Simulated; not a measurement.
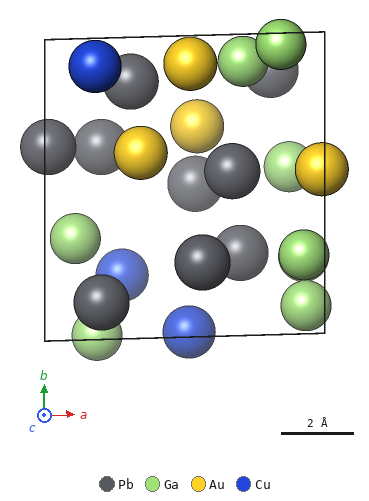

Starting frame of a dynamics run of an amorphous cell of composition Ga8Cu3Pb9Au4 (24 atoms in the cell). Style: spheres-only. Shown: the simulation cell, along the c axis.

Level of theory: DFT PBE, scalar-relativistic, plane waves, PAW.

The input:
```yaml
crystal:
  lattice:
    - [7.856003, 0.115636, 0.177995]
    - [0.115636, 8.443614, 0.052054]
    - [0.177995, 0.052054, 8.432589]
  atoms:
    - { symbol: Pb, position: [0.3071375868, 0.8530371222, 0.5322487314] }
    - { symbol: Pb, position: [0.2024023388, 0.6387939116, 0.1713777799] }
    - { symbol: Pb, position: [0.806615748, 0.878974903, 0.2292371783] }
    - { symbol: Pb, position: [0.203338956, 0.12291853, 0.7158570482] }
    - { symbol: Pb, position: [0.5381366938, 0.5079433043, 0.063721019] }
    - { symbol: Pb, position: [0.6698340873, 0.5464900136, 0.6294437892] }
    - { symbol: Pb, position: [0.6989834638, 0.2745109349, 0.2937064899] }
    - { symbol: Pb, position: [0.5635041269, 0.2463191596, 0.7696149313] }
    - { symbol: Pb, position: [0.0129808016, 0.6437446227, 0.4947998254] }
    - { symbol: Ga, position: [0.9332039192, 0.0934104492, 0.4483983429] }
    - { symbol: Ga, position: [0.9243840488, 0.2570281927, 0.0544368378] }
    - { symbol: Ga, position: [0.1095610204, 0.3372390949, 0.3594274899] }
    - { symbol: Ga, position: [0.1872661241, 0.0144119434, 0.228623797] }
    - { symbol: Ga, position: [0.7087870339, 0.9099049394, 0.6277770853] }
    - { symbol: Ga, position: [0.9253716619, 0.2620279575, 0.7308710563] }
    - { symbol: Ga, position: [0.8433441985, 0.9625631553, 0.9155728869] }
    - { symbol: Ga, position: [0.8731662729, 0.5559084503, 0.1403082481] }
    - { symbol: Au, position: [0.989453653, 0.5445647971, 0.8246496187] }
    - { symbol: Au, position: [0.5444415561, 0.6986587348, 0.3342232593] }
    - { symbol: Au, position: [0.5200959053, 0.9065420827, 0.8772702051] }
    - { symbol: Au, position: [0.3430139454, 0.6157270367, 0.7827443505] }
    - { symbol: Cu, position: [0.5158333145, 0.0169150311, 0.2847254659] }
    - { symbol: Cu, position: [0.1801021435, 0.9066873308, 0.9685885383] }
    - { symbol: Cu, position: [0.2767435457, 0.2118894815, 0.075625145] }
  symmetry: { detect: false }
basis:
  ecutwfc: 420
  xc_grid: 1
kpoints:
  mp_grid: { grid: [1, 1, 1], shift: [0.25, 0.25, 0.25] }
hamiltonian:
  xc: pbe
scf:
  occupations: { method: fermi_dirac, width: 0.0896 }
  lower_state_search: "off"
  convergence: { dr2_threshold: 1.0e-05 }
output:
  forces: true
  stress: true
md:
  timestep: 3.0
  n_steps: 27
  ensemble: nvt_langevin
  friction: 0.03
  temperature: 1040.0
  initial_velocities: maxwell_boltzmann
  seed: 50996
```

Run as
```bash
dft run input.yaml --threads 2 --pin off --max-ram 5120MiB --backend cpu --events-out ev --progress --plain --runs-dir out
```

Q: Predict how the run goes.

A: The mean temperature in the second half is 1065 K (standard deviation 110 K). The potential energy in the second half lies on average 21.8 meV per atom below the first frame. The mean pressure there is 6.1 GPa. Root-mean-square distances from the starting positions over the second half, with the common drift of all atoms taken out: Ga 0.29 Å, Cu 0.27 Å, Au 0.19 Å, Pb 0.16 Å. The run lasts only 81 fs, too short to tell vibration from diffusion.

Along the run (each row but the first and the last is the mean over the interval that it begins):

```tsv
time (fs)	potential energy (meV/atom)	T (K)	p (GPa)
0.0	0.0	997	6.7
9.0	-13.6	896	6.4
18.0	-19.1	951	6.3
27.0	-22.3	1038	6.2
36.0	-25.9	1162	6.2
45.0	-27.3	1204	6.1
54.0	-24.2	1132	6.1
63.0	-18.1	1009	6.1
72.0	-17.1	948	6.1
81.0	-18.2	888	6.1
```

The paths of the atoms, magnified 2 times:

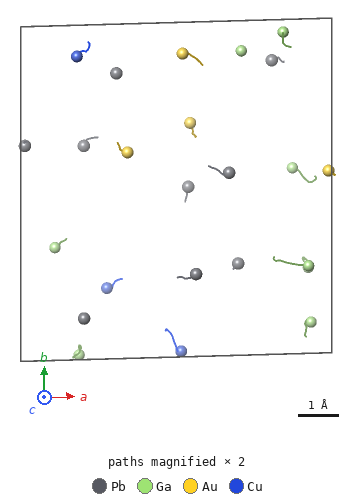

Limits of the set-up: the k-point mesh may be coarse for a cell with partly filled bands; the periodic images lie only 7.9 Å apart, so the values are limited by the cell's size.

Cost: 3.9 min on 2 threads of Arm Neoverse V2, on a shared host, peak memory 1 GiB.
